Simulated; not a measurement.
Single-point calculation, with input and output: LaGa2

- system: LaGa2 (P6/mmm, 3 atoms in the cell)
- method: DFT PBE, scalar-relativistic, plane waves, PAW, no spin polarisation

The structure was built on a prototype by a generator; it need not be a known phase. Figures and captions count atoms from 1; the log counts them from 0 in places.

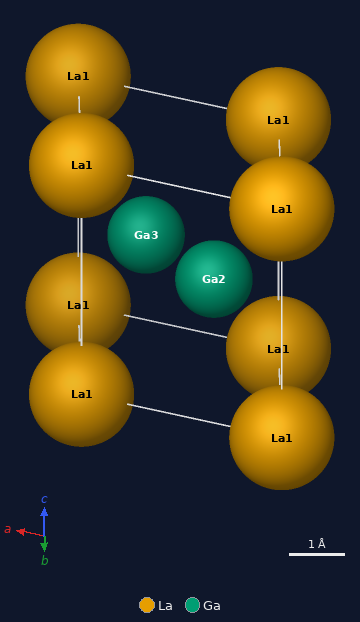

Figure 1. The structure (spheres-only view of the cell of the calculation, seen at an oblique angle; atoms are numbered from 1 in the order of the input).

The input:
```yaml
crystal:
  lattice:
    - [4.2337748042, 0.0, 0.0]
    - [-2.1168874021, 3.6665565344, 0.0]
    - [0.0, 0.0, 4.5841707423]
  atoms:
    - { symbol: La, position: [0.0, 0.0, 0.0] }
    - { symbol: Ga, position: [0.3333333333, 0.6666666667, 0.5] }
    - { symbol: Ga, position: [0.6666666667, 0.3333333333, 0.5] }
basis:
  ecutwfc: 420
kpoints:
  mp_grid: { grid: [6, 6, 4] }
hamiltonian:
  xc: pbe
scf:
  occupations: { method: gaussian, width: 0.1 }
output:
  forces: true
  stress: true
  eigenvalues: true
```

Hardware: 2 threads of Arm Neoverse V1, 24 GiB of memory available, shared host.

Run as:
```bash
dft run input.yaml --threads 2 --pin off --max-ram 5632MiB --backend cpu --events-out ev --progress --plain --runs-dir out
```

Output:
```
Engine: dft, aarch64-unknown-linux-gnu
Pseudopotentials: kind: paw
Pseudopotential: La, paw, valence charge 11, recommended cutoff 420 eV (normal), La.paw
Pseudopotential: Ga, paw, valence charge 13, recommended cutoff 420 eV (normal), Ga.paw
Functional definition: PBE
  parameter kappa = 0.804
  parameter beta = 0.06672455060314922
  exchange = pbe_x(kappa = kappa, mu = beta*pi^2/3)
  correlation = pbe_c(beta = beta)
Crystal: 3 atoms, lattice volume = 71.162 Å³
Basis set: ecut = 420 eV, 1389 PW (Γ), exchange–correlation on 60×60×64 points (8 copies of the dense FFT grid, shifted against one another)
Bands: 23, of which v1, the nominal top of the filled ones, is band 19 counted from 1 (18 counted from 0)
Symmetry: 24 space group operations
Space group: P6/mmm (ITA 191), of the structure as read, at distance tolerance 4.1e-5 Å
k-points: 21 of 144
Non-local potential: La, projectors of the file, l = 0: 3, l = 1: 2, l = 2: 2, l = 3: 3
Non-local potential: Ga, projectors of the file, l = 0: 2, l = 1: 2, l = 2: 3, l = 3: 1
PAW form: soft (Blöchl's): semilocal exchange-correlation on the pseudo side does not see the compensation charge
PAW one-centre angular grid: La, 590 points (default); XC on 64 Gauss nodes
PAW one-centre angular grid: Ga, 590 points (default); XC on 64 Gauss nodes
Initial density: superposition of atomic densities (neutral atoms: chi_scale 0, normalization atom), corrected by the library's trained network
Initial wavefunctions: pseudopotential atomic-orbital guess
Functional: x = pbe(κ = 0.804, μ = 0.2195149727645171), c = pbe(β = 0.06672455060314922)
SCF iter   1: F=—  HF=-13818.197859 eV  |F-HF|=—  |Δ(HF+E_count)|=         —  Δρ=2.06e-3  dr2=1.09e-2  ethr=1.77e-3  ⟨swp⟩=5.0  Hψ=1895  notcnv=0
preconditioner: auto → Kerker (q_TF=auto, 2.447 Å⁻¹)  [metal: Δε(μ)=0.049 eV  Ē_g=13.516 eV  σ=0.100 eV  W_gap=0.27  n_scr=20 (ndim 8)  ℏωp=26.0 eV  f_vac=0.000  D(μ)=2.67/eV (n_scr^D=20)]
SCF iter   2: F=—  HF=-13818.195267 eV  |F-HF|=—  |Δ(HF+E_count)|=   2.59e-3  Δρ=1.46e-3  dr2=4.80e-3  ethr=2.95e-5  ⟨swp⟩=2.2  Hψ=905  notcnv=0
SCF iter   3: F=—  HF=-13818.194420 eV  |F-HF|=—  |Δ(HF+E_count)|=   8.47e-4  Δρ=9.96e-4  dr2=8.80e-4  ethr=1.30e-5  ⟨swp⟩=2.0  Hψ=787  notcnv=0
SCF iter   4: F=—  HF=-13818.193841 eV  |F-HF|=—  |Δ(HF+E_count)|=   5.79e-4  Δρ=2.71e-4  dr2=7.04e-5  ethr=2.38e-6  ⟨swp⟩=2.0  Hψ=788  notcnv=0
SCF iter   5: F=—  HF=-13818.193846 eV  |F-HF|=—  |Δ(HF+E_count)|=   4.77e-6  Δρ=9.75e-5  dr2=1.24e-5  ethr=1.90e-7  ⟨swp⟩=2.4  Hψ=818  notcnv=0
SCF iter   6: F=—  HF=-13818.193843 eV  |F-HF|=—  |Δ(HF+E_count)|=   3.25e-6  Δρ=2.80e-5  dr2=7.50e-7  ethr=3.36e-8  ⟨swp⟩=2.5  Hψ=822  notcnv=0
SCF iter   7: F=-13818.193843 eV  HF=-13818.193843 eV  |F-HF|=1.95e-8  |Δ(HF+E_count)|=   5.74e-8  Δρ=5.98e-6  dr2=2.80e-8  ethr=2.70e-10  ⟨swp⟩=4.9  Hψ=2387  notcnv=0
SCF 1 converged in 7 iterations: F = -13818.193843 eV  dr2 = 2.80e-8
  greatest PAW one-centre occupation: 0.994 electrons in one spin orbital (limit 2), on the Ga atom at site 2 (counted from 0), in its partial waves of l = 2
```

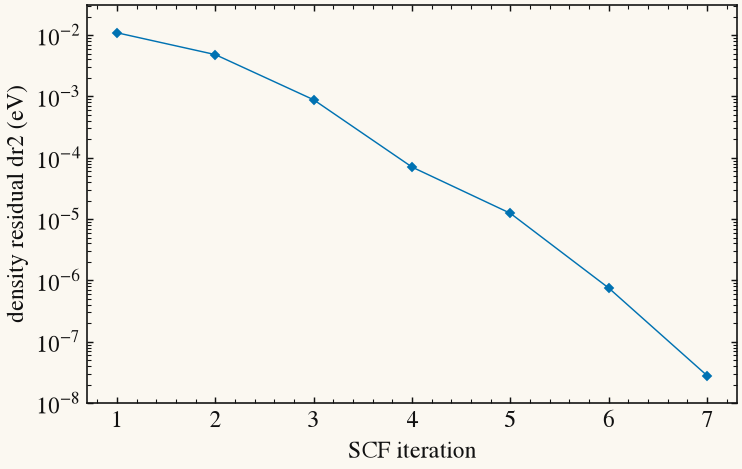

Figure 2. Convergence of the self-consistent field: density residual dr2 against the SCF iteration. The residual falls at every step.

```
SCF converged after 7 iterations
Free energy (F): -13818.193843 eV
Harris-Foulkes:  -13818.193843 eV  (|F-HF|=1.95e-8)
Internal energy: -13818.180374 eV  (E = F + TS)
E sigma→0 (E₀):  -13818.187108 eV
Entropy (-TS):   -0.013468 eV (-4.489 meV/atom)
Fermi energy:    10.395491 eV
--- Per-component energies (eV) ---
  E_band       = -87.538008
  E_kinetic    = 424.267002
  E_local      = -4431.590096  (includes V_loc(G=0)·N_el)
  E_nonlocal   = 939.280575
  E_hartree    = 2061.472733
  E_xc         = -279.198627
  E_vxc        = -265.691201  (∫ρ·V_xc dr)
  E_paw        = -9388.483444  (= ΣΔE_a)
  E_vpaw       = -876.749887  (= ΣTr[D̂ρ^β])
  E_aug_tail   = -0.000216  (compensation charges beyond the density's cutoff)
  E_ewald      = -3143.928302
  E_smearing   = -0.013468  (= −TS)
  E_closure    = 0.000000  (closes the sum)
  Σ components = -13818.193843   (vs F -13818.193843, Δ=0.00e0)
--- Forces (eV/Å), atoms counted from 1 ---
  atom   1  La     0.00000000     0.00000000     0.00000000
  atom   2  Ga    -0.00000000    -0.00000000     0.00000000
  atom   3  Ga     0.00000000     0.00000000     0.00000000
  max |Σ_I F_I| component: 0.00e0 eV/Å
--- Stress (GPa, compression-positive) ---
        3.144346       0.000000       0.000000
        0.000000       3.144346       0.000000
        0.000000       0.000000      -0.897764
  P = ⅓ Tr σ = 1.7970 GPa (17.970 kbar)
--- Band table (eV; the first three rows and the last of 21) ---
  k-point 0: bands = ["-22.0128", "-5.7484", "-5.5234", "-5.5234", "-3.9726", "-3.8974", "-3.8974", "-3.8567", "-3.8567", "-3.6930", "-3.6930", "-3.5997", "-3.5997", "-3.5514", "1.4497", "10.1222", "10.1222", "10.1683", "10.1949", "11.2825", "12.3861", "12.3861", "12.5533"]
  k-point 1: bands = ["-22.0093", "-5.8769", "-5.5165", "-5.5165", "-3.9642", "-3.8972", "-3.8972", "-3.8588", "-3.8588", "-3.7072", "-3.7072", "-3.5854", "-3.5854", "-3.5484", "1.9156", "8.2125", "10.4568", "10.4568", "11.5711", "11.6405", "12.1744", "12.1744", "12.4964"]
  k-point 2: bands = ["-22.0057", "-5.9975", "-5.5095", "-5.5095", "-3.9567", "-3.8970", "-3.8970", "-3.8609", "-3.8609", "-3.7188", "-3.7188", "-3.5738", "-3.5738", "-3.5454", "2.4749", "7.0894", "10.9990", "10.9990", "11.8018", "11.8018", "12.1242", "12.2593", "12.2593"]
  k-point 20: bands = ["-21.9721", "-5.8453", "-5.7876", "-5.7876", "-4.1387", "-3.9580", "-3.9580", "-3.9074", "-3.7032", "-3.7032", "-3.5783", "-3.5783", "-3.5530", "-3.3816", "4.2915", "4.2915", "8.5696", "10.0049", "10.0049", "12.3992", "12.5902", "12.5931", "12.5931"]
```

Key numbers:

```csv
quantity,value
outcome,converged
space group (tolerance 0.01 Å),P6/mmm (191)
electrons treated,37
free energy,−13818.1938 eV
Fermi energy,10.395 eV
gap on the k-point mesh,none (metallic)
pressure,1.80 GPa
largest force (length of the vector),under 0.001 eV/Å
wall time,1.8 s (CPU time 3 s)
peak memory,0.36 GiB
```
